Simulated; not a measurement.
## 5-layer 1T-HfS2 (AA) in a perpendicular field

Aim: how the 5-layer 1T-HfS2 (AA) screens a field along its normal, and what the field does to its bands. A positive field points along +c.

Program: an electronic-structure code. Level of theory: plane-wave DFT, PBE-D3(BJ), built-in PAW. Results are calculated unless marked as measured.

### Step 1. The starting structure

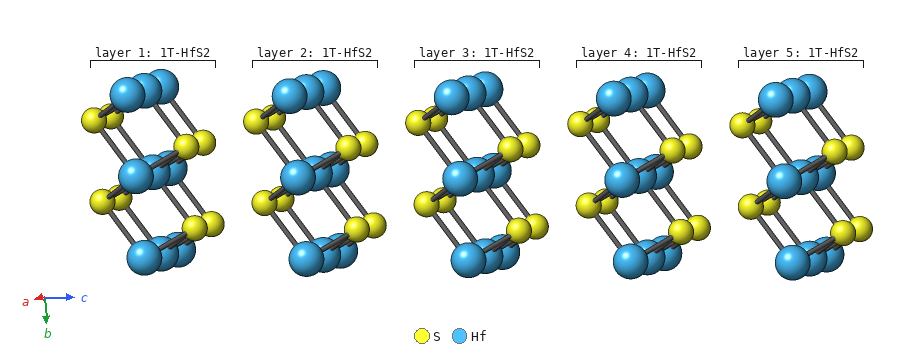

The starting structure, seen from the side, with the c axis across the page (sulfur yellow, hafnium blue). 2×2×1 cells are drawn. Some periodic images of atoms are drawn too.

The cell holds 15 atoms: 10 S and 5 Hf. Its edges and angles: a = 3.640 Å, b = 3.640 Å, c = 87.161 Å, α = 90.0°, β = 90.0°, γ = 120.0°. Regions: layer 1: 1T-HfS2, 3 atoms (2 S and 1 Hf); layer 2: 1T-HfS2, 3 atoms (2 S and 1 Hf); layer 3: 1T-HfS2, 3 atoms (2 S and 1 Hf); layer 4: 1T-HfS2, 3 atoms (2 S and 1 Hf); layer 5: 1T-HfS2, 3 atoms (2 S and 1 Hf). Vacuum lies along c.

### Step 2. Relaxing the slab

The starting cell is a guess, so the in-plane lattice and the atoms are relaxed first, with the slab cut off from its images along the normal.

File input.yaml:

```yaml
crystal:
  lattice:
    - [3.64, 0.0, 0.0]
    - [-1.82, 3.1523324698, 0.0]
    - [0.0, 0.0, 87.1607959533]
  atoms:
    - { symbol: S, position: [0.6666666667, 0.3333333333, 0.3390285699] }
    - { symbol: Hf, position: [0.0, 0.0, 0.3574551982] }
    - { symbol: S, position: [0.3333333333, 0.6666666667, 0.3758818266] }
    - { symbol: S, position: [0.6666666667, 0.3333333333, 0.4103009708] }
    - { symbol: Hf, position: [0.0, 0.0, 0.4287275991] }
    - { symbol: S, position: [0.3333333333, 0.6666666667, 0.4471542275] }
    - { symbol: S, position: [0.6666666667, 0.3333333333, 0.4815733716] }
    - { symbol: Hf, position: [0.0, 0.0, 0.5] }
    - { symbol: S, position: [0.3333333333, 0.6666666667, 0.5184266284] }
    - { symbol: S, position: [0.6666666667, 0.3333333333, 0.5528457725] }
    - { symbol: Hf, position: [0.0, 0.0, 0.5712724009] }
    - { symbol: S, position: [0.3333333333, 0.6666666667, 0.5896990292] }
    - { symbol: S, position: [0.6666666667, 0.3333333333, 0.6241181734] }
    - { symbol: Hf, position: [0.0, 0.0, 0.6425448018] }
    - { symbol: S, position: [0.3333333333, 0.6666666667, 0.6609714301] }
  periodic: [true, true, false]
kpoints:
  mp_grid: { grid: [12, 12, 1] }
hamiltonian:
  xc: pbe
  dispersion: d3bj
scf:
  occupations: { method: fermi_dirac, width: 0.05 }
  convergence: { dr2_threshold: 1.0e-09 }
relax:
  f_tol: 0.004
  max_steps: 90
  cell: {}
output:
  write_potential: true
  write_density: true
  volumetric_format: npy
```

Run with:

```
$ dft run input.yaml --threads 4 --pin off --max-ram 12288MiB --backend cpu --events-out ev --progress --plain --runs-dir out
```

Numbers of over 12 decimals in the logs are rounded to 6 here.

Log:

```text
Warning: relax.cell: scf.convergence.dr2_threshold = 1e-9 eV is looser than the 1.03546524513e-10 eV advised for a relaxation that steers and ends on the stress (1e-10 eV for each atom of the cell: 15, times the square of relax.cell.stress_2d_tol = 0.05 N/m over 38.1 Å (the atoms' height at the walk's start and 5 Å past either face), 1.314e-2 GPa, over a crystal's default 0.05). What an SCF threshold leaves in a stress goes as its square root, and in the free energy as the threshold itself, and one threshold admits the most on a small cell: [figures from the program's tests cut] Set scf.convergence.dr2_threshold to 1.03546524513e-10 eV or tighter. [rest of the remark cut]
Engine: dft, aarch64-unknown-linux-gnu
Pseudopotentials: kind: paw
Pseudopotential: S, paw, valence charge 6, recommended cutoff 420 eV (normal), S.paw
Pseudopotential: Hf, paw, valence charge 26, recommended cutoff 420 eV (normal), Hf.paw
Functional definition: PBE
  parameter kappa = 0.804
  parameter beta = 0.066725
  exchange = pbe_x(kappa = kappa, mu = beta*pi^2/3)
  correlation = pbe_c(beta = beta)
Crystal: 15 atoms, lattice volume = 1000.126 Å³
Basis set: ecut = 420 eV, 19215 PW (Γ), exchange–correlation on 50×50×1200 points (8 copies of the dense FFT grid, shifted against one another)
Bands: 114, of which v1, the nominal top of the filled ones, is band 95 counted from 1 (94 counted from 0)
Symmetry: 12 space group operations
Space group: P-3m1 (ITA 164), of the structure as read, at distance tolerance 1.0e-4 Å
k-points: 19 of 144
Non-local potential: S, projectors of the file, l = 0: 2, l = 1: 2, l = 2: 2
Non-local potential: Hf, projectors of the file, l = 0: 3, l = 1: 2, l = 2: 2, l = 3: 3
PAW form: soft (Blöchl's): semilocal exchange-correlation on the pseudo side does not see the compensation charge
PAW one-centre angular grid: S, 110 points (default); XC on 64 Gauss nodes
PAW one-centre angular grid: Hf, 590 points (default); XC on 64 Gauss nodes
Initial density: superposition of atomic densities (neutral atoms: chi_scale 0, normalization atom), corrected by the library's trained network
Initial wavefunctions: pseudopotential atomic-orbital guess
Functional: x = pbe(κ = 0.804, μ = 0.219515), c = pbe(β = 0.066725)
SCF iter   1: F=—  HF=-87653.962787 eV  |F-HF|=—  |Δ(HF+E_count)|=         —  Δρ=8.34e-4  dr2=9.85e-3  ethr=1.77e-3  ⟨swp⟩=9.9  Hψ=11661  notcnv=0  defer=28
preconditioner: auto → Resta (q_TF=auto, 2.069 Å⁻¹)  ε∞=2.6  [insulator: Δε(μ)=0.713 eV  Ē_g=11.434 eV  σ=0.050 eV  W_gap=1.00  n_scr=146 (ndim 8)  ℏωp=14.4 eV  f_vac=0.643  D(μ)=0.00/eV (n_scr^D=0)  ε∞_Penn≈2.6  vacuum switching on, ρ_ref=9.5e-3 e/Å³]
SCF iter   2: F=—  HF=-87653.962467 eV  |F-HF|=—  |Δ(HF+E_count)|=   3.20e-4  Δρ=4.76e-4  dr2=5.85e-3  ethr=5.19e-6  ⟨swp⟩=4.1  Hψ=7134  notcnv=0  defer=85
SCF iter   3: F=—  HF=-87653.962634 eV  |F-HF|=—  |Δ(HF+E_count)|=   1.67e-4  Δρ=3.10e-4  dr2=1.65e-3  ethr=3.08e-6  ⟨swp⟩=2.3  Hψ=2552  notcnv=0  defer=85
SCF iter   4: F=—  HF=-87653.963149 eV  |F-HF|=—  |Δ(HF+E_count)|=   5.15e-4  Δρ=1.73e-4  dr2=3.73e-4  ethr=8.67e-7  ⟨swp⟩=2.9  Hψ=3236  notcnv=0  defer=85
SCF iter   5: F=—  HF=-87653.963363 eV  |F-HF|=—  |Δ(HF+E_count)|=   2.15e-4  Δρ=5.00e-5  dr2=2.95e-5  ethr=1.96e-7  ⟨swp⟩=3.2  Hψ=3624  notcnv=0  defer=85
SCF iter   6: F=—  HF=-87653.963387 eV  |F-HF|=—  |Δ(HF+E_count)|=   2.36e-5  Δρ=2.28e-5  dr2=1.44e-5  ethr=1.55e-8  ⟨swp⟩=3.0  Hψ=4489  notcnv=0  defer=85
SCF iter   7: F=—  HF=-87653.963555 eV  |F-HF|=—  |Δ(HF+E_count)|=   1.68e-4  Δρ=1.27e-5  dr2=1.71e-6  ethr=7.58e-9  ⟨swp⟩=2.6  Hψ=3226  notcnv=0  defer=86
SCF iter   8: F=—  HF=-87653.963556 eV  |F-HF|=—  |Δ(HF+E_count)|=   1.23e-6  Δρ=4.48e-6  dr2=1.94e-7  ethr=9.00e-10  ⟨swp⟩=3.0  Hψ=4712  notcnv=0  defer=86
SCF iter   9: F=—  HF=-87653.963556 eV  |F-HF|=—  |Δ(HF+E_count)|=   4.15e-8  Δρ=2.05e-6  dr2=4.06e-8  ethr=1.02e-10  ⟨swp⟩=2.9  Hψ=4715  notcnv=0  defer=86
SCF iter  10: F=—  HF=-87653.963556 eV  |F-HF|=—  |Δ(HF+E_count)|=   3.97e-8  Δρ=6.39e-7  dr2=4.85e-9  ethr=2.14e-11  ⟨swp⟩=2.9  Hψ=4985  notcnv=0  defer=86
SCF iter  11: F=—  HF=-87653.963556 eV  |F-HF|=—  |Δ(HF+E_count)|=   1.76e-8  Δρ=4.89e-7  dr2=6.80e-9  ethr=1.00e-12  ⟨swp⟩=11.8  Hψ=18299  notcnv=0
SCF iter  12: F=-87653.963556 eV  HF=-87653.963556 eV  |F-HF|=2.91e-11  |Δ(HF+E_count)|=  7.57e-10  Δρ=8.02e-8  dr2=1.68e-10  ethr=1.00e-12  ⟨swp⟩=8.1  Hψ=16140  notcnv=0
SCF 1 converged in 12 iterations: F = -87653.963556 eV  dr2 = 1.68e-10
  greatest PAW one-centre occupation: 0.999 electrons in one spin orbital (limit 2), on the Hf atom at site 13 (counted from 0), in its partial waves of l = 0
relax step   1: F+E_penalty+E_count = -87653.96355584 eV  Δ(F+E_penalty+E_count) = +0.000e0 eV  max|allowed force component| = 1.752e0 eV/Å  Δτ_max = 0.0000 Å  P = -21.282 N/m  Ω = 1000.126 Å³  fix = [c, alpha, beta]  reactions: c -0.000 N/m  (12 SCF iters, accepted)
Crystal: 15 atoms, lattice volume = 978.601 Å³
Basis set: ecut = 420 eV, 18855 PW (Γ), exchange–correlation on 50×50×1200 points (8 copies of the dense FFT grid, shifted against one another)
Initial density: handed on by an earlier stage of this run
Initial wavefunctions: those handed on with the density
iter 1 solved again at ethr=8.26e-4 eV; its pass at ethr=3.10e-3 eV (dr2=1.57e0 eV) is discarded
SCF iter   1: F=—  HF=-87655.654145 eV  |F-HF|=—  |Δ(HF+E_count)|=         —  Δρ=6.89e-3  dr2=1.83e0  ethr=8.26e-4  ⟨swp⟩=4.1  Hψ=12262  notcnv=0  defer=6
eigensolver tolerance schedule calibrated: the retry pair's looser diagonalisation under-reported the residual by θ = 0.14 (0.25/decade); ethr = c·dr2/N_el runs at the constant in force after the calibration composes with the one it found (an armed cap, an earlier calibration), c = 1.6e-2
preconditioner: auto → Resta (q_TF=auto, 2.076 Å⁻¹)  ε∞=2.6  [insulator: Δε(μ)=1.061 eV  Ē_g=11.675 eV  σ=0.050 eV  W_gap=1.00  n_scr=134 (ndim 8)  ℏωp=14.5 eV  f_vac=0.649  D(μ)=0.00/eV (n_scr^D=0)  ε∞_Penn≈2.6  vacuum switching on, ρ_ref=9.9e-3 e/Å³]
SCF iter   2: F=—  HF=-87655.270850 eV  |F-HF|=—  |Δ(HF+E_count)|=   3.83e-1  Δρ=2.73e-3  dr2=1.08e-1  ethr=1.54e-4  ⟨swp⟩=6.2  Hψ=6581  notcnv=0  defer=6
SCF iter   3: F=—  HF=-87655.240483 eV  |F-HF|=—  |Δ(HF+E_count)|=   3.04e-2  Δρ=1.21e-3  dr2=1.73e-2  ethr=9.03e-6  ⟨swp⟩=3.7  Hψ=5907  notcnv=0  defer=29
SCF iter   4: F=—  HF=-87655.237672 eV  |F-HF|=—  |Δ(HF+E_count)|=   2.81e-3  Δρ=5.03e-4  dr2=3.16e-3  ethr=1.45e-6  ⟨swp⟩=3.1  Hψ=5024  notcnv=0  defer=29
[...]
relax step   8: F+E_penalty+E_count = -87655.52205315 eV  Δ(F+E_penalty+E_count) = -1.157e-3 eV  max|allowed force component| = 1.303e-2 eV/Å  Δτ_max = 0.0672 Å  P = -0.112 N/m  Ω = 983.242 Å³  energy of the carried Pulay correction = +7.150e-4 eV  fix = [c, alpha, beta]  reactions: c -0.000 N/m  (11 SCF iters, accepted)
relax step   9: F+E_penalty+E_count = -87655.52256342 eV  Δ(F+E_penalty+E_count) = -5.103e-4 eV  max|allowed force component| = 3.053e-3 eV/Å  Δτ_max = 0.0351 Å  P = +0.043 N/m  Ω = 982.460 Å³  energy of the carried Pulay correction = +7.484e-4 eV  fix = [c, alpha, beta]  reactions: c +0.000 N/m  (10 SCF iters, accepted)
relax step  10: F+E_penalty+E_count = -87655.52265455 eV  Δ(F+E_penalty+E_count) = -9.113e-5 eV  max|allowed force component| = 2.548e-3 eV/Å  Δτ_max = 0.0245 Å  P = +0.054 N/m  Ω = 982.503 Å³  energy of the carried Pulay correction = +7.466e-4 eV  fix = [c, alpha, beta]  reactions: c +0.000 N/m  (10 SCF iters, accepted)
relax step  11: F+E_penalty+E_count = -87655.52265169 eV  Δ(F+E_penalty+E_count) = +2.865e-6 eV  max|allowed force component| = 1.287e-3 eV/Å  Δτ_max = 0.0041 Å  P = -0.026 N/m  Ω = 982.805 Å³  energy of the carried Pulay correction = +7.337e-4 eV  fix = [c, alpha, beta]  reactions: c -0.000 N/m  (9 SCF iters, accepted)
Initial wavefunctions: pseudopotential atomic-orbital guess (no wavefunctions were taken with the density)
iter 1 solved again at ethr=1.24e-7 eV; its pass at ethr=3.10e-3 eV (dr2=2.35e-4 eV) is discarded
SCF iter   1: F=—  HF=-87655.521754 eV  |F-HF|=—  |Δ(HF+E_count)|=         —  Δρ=9.18e-6  dr2=1.37e-7  ethr=1.24e-7  ⟨swp⟩=7.3  Hψ=24151  notcnv=0
preconditioner: auto → Resta (q_TF=auto, 2.075 Å⁻¹)  ε∞=2.6  [insulator: Δε(μ)=1.009 eV  Ē_g=11.637 eV  σ=0.050 eV  W_gap=1.00  n_scr=146 (ndim 8)  ℏωp=14.5 eV  f_vac=0.665  D(μ)=0.00/eV (n_scr^D=0)  ε∞_Penn≈2.6  vacuum switching on, ρ_ref=9.8e-3 e/Å³]
SCF iter   2: F=—  HF=-87655.521850 eV  |F-HF|=—  |Δ(HF+E_count)|=   9.58e-5  Δρ=6.13e-6  dr2=1.60e-7  ethr=7.22e-11  ⟨swp⟩=5.1  Hψ=8299  notcnv=0
SCF iter   3: F=—  HF=-87655.521850 eV  |F-HF|=—  |Δ(HF+E_count)|=   1.53e-8  Δρ=3.08e-6  dr2=2.57e-8  ethr=7.22e-11  ⟨swp⟩=2.1  Hψ=3862  notcnv=0
SCF iter   4: F=—  HF=-87655.521850 eV  |F-HF|=—  |Δ(HF+E_count)|=   2.51e-8  Δρ=1.17e-6  dr2=1.11e-8  ethr=1.36e-11  ⟨swp⟩=3.0  Hψ=4984  notcnv=0
SCF iter   5: F=-87655.521850 eV  HF=-87655.521850 eV  |F-HF|=3.96e-9  |Δ(HF+E_count)|=   2.07e-9  Δρ=2.90e-7  dr2=3.43e-10  ethr=1.00e-12  ⟨swp⟩=18.0  Hψ=22498  notcnv=0
SCF 12 converged in 5 iterations: F = -87655.521850 eV  dr2 = 3.43e-10
relax step  12: F+E_penalty+E_count = -87655.52185021 eV  Δ(F+E_penalty+E_count) = +8.015e-4 eV  max|allowed force component| = 1.373e-3 eV/Å  Δτ_max = 0.0000 Å  P = -0.021 N/m  Ω = 982.805 Å³  fix = [c, alpha, beta]  reactions: c -0.000 N/m  stress off target by 2.05e-2 N/m on what of the cell is left free  SCF on the basis re-selected at this cell (its energy is not comparable with the rows above)  (5 SCF iters)
basis re-selected at this cell: Δ(F+E_penalty+E_count) = +8.015e-4 eV, ΔP = +0.006 N/m vs the last step (what re-selecting the basis moved, of the pressure what is left beyond the Pulay correction that the steps carried, after the strain that the cell walked since its last selection, with what the two solves' SCF thresholds leave and, on support functions, any second-order correction that the steps lacked; it is no m [...]
WARN: The output density's exchange-correlation potential varies sharply where the density is thin. Do not read a vacuum level from v_tot or v_xc, or from such a field of the output density. On a cell that repeats whose density bears no net charge and no dipole along the vacuum's axis use v_es (v_loc + v_h of the components); under efield.dipole_correction with no amplitude use v_es + v_field, which holds any externa [...]
SCF converged after 5 iterations
Free energy (F): -87655.521850 eV
Harris-Foulkes:  -87655.521850 eV  (|F-HF|=3.96e-9)
Internal energy: -87655.521843 eV  (E = F + TS)
E sigma→0 (E₀):  -87655.521847 eV
Entropy (-TS):   -0.000007 eV (-0.000 meV/atom)
Fermi energy:    -5.740254 eV
--- Per-component energies (eV) ---
  E_band       = -3950.202946
  E_kinetic    = 3174.607325
  E_local      = -3604243.721188  (includes V_loc(G=0)·N_el)
  E_nonlocal   = -5933.927561
  E_hartree    = 1799091.708187
  E_xc         = -2471.607067
  E_vxc        = -2205.474273  (∫ρ·V_xc dr)
  E_paw        = -40637.500266  (= ΣΔE_a)
  E_vpaw       = 7074.896062  (= ΣTr[D̂ρ^β])
  E_aug_tail   = 0.000009  (compensation charges beyond the density's cutoff)
  E_ewald      = 1763369.667970
  E_disp       = -4.749252  (pairwise vdW)
  E_smearing   = -0.000007  (= −TS)
  E_closure    = 0.000000  (closes the sum)
  Σ components = -87655.521850   (vs F -87655.521850, Δ=0.00e0)
--- Forces (eV/Å), atoms counted from 1 ---
  atom   1  S      0.00000000     0.00000000    -0.00017069
  atom   2  Hf    -0.00000000    -0.00000000    -0.00014509
  atom   3  S      0.00000000    -0.00000000     0.00021197
  atom   4  S      0.00000000     0.00000000    -0.00074650
  atom   5  Hf    -0.00000000    -0.00000000     0.00012899
  atom   6  S      0.00000000    -0.00000000     0.00092567
  atom   7  S      0.00000000     0.00000000    -0.00137283
  atom   8  Hf    -0.00000000    -0.00000000     0.00000000
  atom   9  S      0.00000000    -0.00000000     0.00137283
  atom  10  S      0.00000000     0.00000000    -0.00092567
  atom  11  Hf     0.00000000     0.00000000    -0.00012899
  atom  12  S      0.00000000    -0.00000000     0.00074650
  atom  13  S     -0.00000000     0.00000000    -0.00021197
  atom  14  Hf    -0.00000000     0.00000000     0.00014509
  atom  15  S     -0.00000000    -0.00000000     0.00017069
  max |Σ_I F_I| component: 1.85e-17 eV/Å
--- 2D stress c σ (N/m, compression-positive) ---
       -0.020515       0.000000       0.000000
        0.000000      -0.020515       0.000000
        0.000000       0.000000      -0.000000
  P = ½ c Tr σ = -0.0205 N/m
--- Band table (eV; the first three rows and the last of 19) ---
  k-point 0: bands = [... 91 lower, -6.3226, -6.3026, -6.3026, -6.2733, -4.3200, -4.3200, -4.3049, -4.3049, ... 15 higher]
  k-point 1: bands = [... 91 lower, -6.5410, -6.5190, -6.4930, -6.2501, -4.3038, -4.2851, -4.2635, -4.2472, ... 15 higher]
  k-point 2: bands = [... 91 lower, -6.8645, -6.7921, -6.5391, -6.3496, -4.4651, -4.4475, -4.4330, -4.4251, ... 15 higher]
  k-point 18: bands = [... 91 lower, -8.1014, -8.1014, -8.0385, -7.9306, -3.6189, -3.5688, -3.5090, -3.4582, ... 15 higher]
  the weakly bound empty levels are not read free of the cell's end (no_gap_told)
--- Relaxed structure (11 steps of the walk, 11 accepted, 1 SCFs on fresh bases) ---
  F+E_penalty+E_count = -87655.52185021 eV   max|allowed force component| = 1.373e-3 eV/Å   (the final SCF, on the basis selected at the relaxed cell)
  cell:  # Å, volume = 982.8051 Å³
    - [3.608343, 0, 0]
    - [-1.804171, 3.124917, 0]
    - [0, 0, 87.1607959533]
  atoms:
    - { symbol: S, position: [0.666667, 0.333333, 0.350773] }
    - { symbol: Hf, position: [-1.783341362441767e-17, 0, 0.367517] }
    - { symbol: S, position: [0.333333, 0.666667, 0.384224] }
    - { symbol: S, position: [0.666667, 0.333333, 0.417117] }
    - { symbol: Hf, position: [-9.016858865114284e-18, 0, 0.433815] }
    - { symbol: S, position: [0.333333, 0.666667, 0.450512] }
    - { symbol: S, position: [0.666667, 0.333333, 0.483304] }
    - { symbol: Hf, position: [0, 0, 0.500000] }
    - { symbol: S, position: [0.333333, 0.666667, 0.516696] }
    - { symbol: S, position: [0.666667, 0.333333, 0.549488] }
    - { symbol: Hf, position: [9.016858865114278e-18, 0, 0.566185] }
    - { symbol: S, position: [0.333333, 0.666667, 0.582883] }
    - { symbol: S, position: [0.666667, 0.333333, 0.615776] }
    - { symbol: Hf, position: [1.783341362441768e-17, 0, 0.632483] }
    - { symbol: S, position: [0.333333, 0.666667, 0.649227] }
```

The job ended after 11 min (4 threads of Arm Neoverse V1, shared host; peak memory 3.5 GiB).

The steps of the relaxation:

```csv
step,energy less that of the first step (eV),largest force component (eV/Å),volume (Å³)
1,0.0000,1.7524,1000.13
2,-1.2737,0.6724,978.60
3,-1.4578,0.0907,984.84
4,-1.4941,0.0593,980.33
5,-1.5316,0.0403,980.00
6,-1.5527,0.0164,981.75
7,-1.5573,0.0300,982.26
8,-1.5585,0.0130,983.24
9,-1.5590,0.0031,982.46
10,-1.5591,0.0025,982.50
11,-1.5591,0.0013,982.81
12*,-1.5583,0.0014,982.81
```

Relaxation steps marked * repeat the geometry before them on a plane-wave basis chosen anew for their cell, so energy and pressure can jump there.

The run keeps the 12 symmetry operations that it works with, so distortions that break them were not tested.

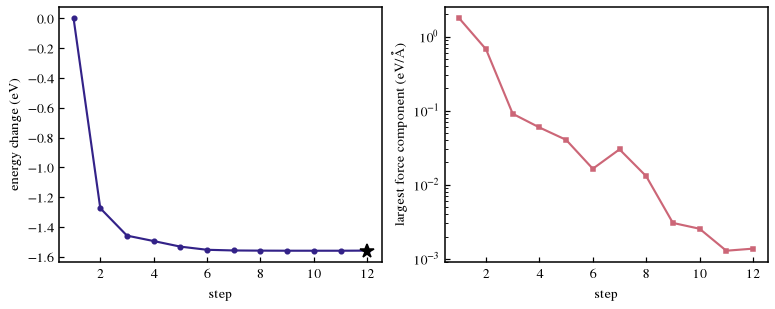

Energy and largest force along the relaxation. Stars mark steps on a basis chosen anew.

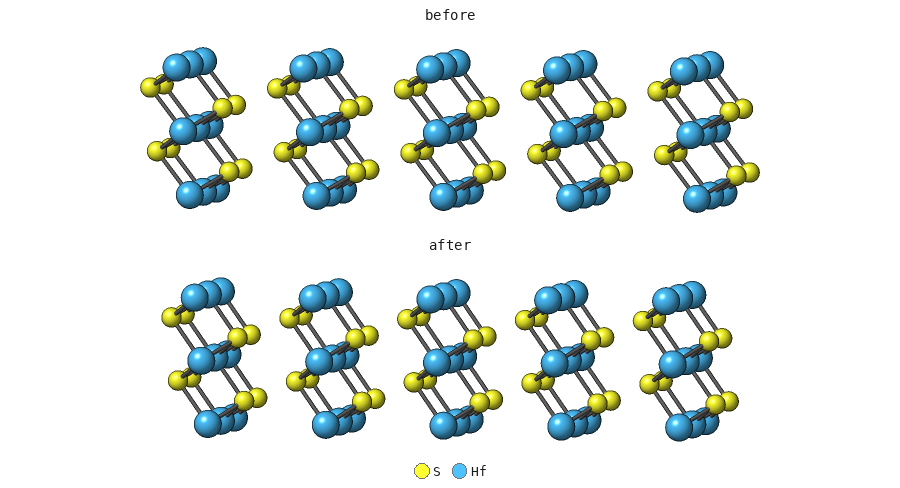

The structure before and after the relaxation, drawn at the same scale.

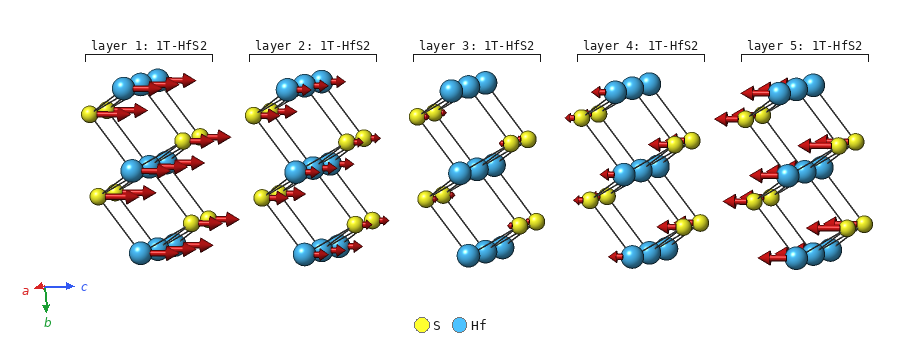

Displacements in the relaxation, exaggerated, measured against the changing cell; the longest in the cell stands for 1.02 Å. 2×2×1 cells are drawn. Some periodic images of atoms are drawn too.

```csv
cell as run,before,after,change
a (Å),3.640,3.608,-0.9 %
b (Å),3.640,3.608,-0.9 %
```

The atoms that moved most (Å, along periodic axes as changes of fractional coordinates times the final cell, across vacuum about the mean position):

```csv
atom,dx,dy,dz,length
S1,0.000,0.000,1.024,1.024
S15,0.000,0.000,-1.024,1.024
Hf14,0.000,0.000,-0.877,0.877
Hf2,0.000,0.000,0.877,0.877
S13,0.000,0.000,-0.727,0.727
S3,0.000,0.000,0.727,0.727
S12,0.000,0.000,-0.594,0.594
S4,0.000,0.000,0.594,0.594
```

The lattice constant a goes from 3.640 to 3.608 Å.

(Continued in part 2 of 4.)

[Logs are printed without paths, hosts, clocks, repeated set-up lines and the standing remarks that a program may print on its own settings, such as how far it seeks lower states.]

[Hosts, paths, dates, database ids (printed as entryN), source tags and the programs' standing remarks are cut or masked in the printed files.]

[Maps of the electrostatic potential energy from the program leave out the sawtooth potential of an applied field or a dipole correction, so their vacuum need not be flat; planar profiles and work functions include it.]
